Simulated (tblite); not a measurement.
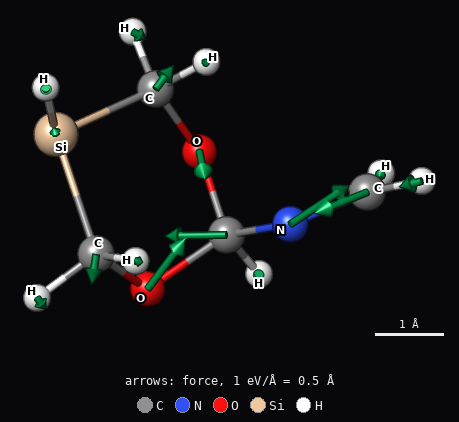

Starting geometry of C₄H₈NO₂Si (multiplicity 2) with the computed forces as green arrows. Style: ball-and-stick. Shown at a tilt.

Theory: tblite 0.8.0, GFN2-xTB geometry optimisation, gas phase. 

Is this structure relaxed? If not, where do the atoms go?

Answer. It isn't relaxed: the largest force vector, on the N atom, is 2.43 eV/Å. The final displacements have little in common with the starting forces (cosine between the two patterns 0.21). The energy falls by 0.472 eV in 94 geometry steps. The atom that moves furthest after the best rigid fit is an H atom (1.13 Å). Largest moves by element: H 1.13 Å, N 0.54 Å, C 0.32 Å, O 0.30 Å, Si 0.16 Å. Some distances before and after: C–O 1.446 → 1.389 Å, C–N 1.295 → 1.249 Å, C–Si 1.882 → 1.914 Å, C–H 1.101 → 1.081 Å. Among the angles between lasting bonds that change: C–N–C 112.8° → 120.1°, Si–C–O 116.0° → 109.9°, Si–C–H 108.5° → 114.5°. Among other motions, torsion angles change about C–N by about 50°.

Timing: the GFN2-xTB geometry optimisation behind this (16 atoms in its input) needed 0.57 s of wall time on one thread of Arm Neoverse V2, with a peak memory of 0.18 GiB. The host was shared with other jobs, which can slow a run.
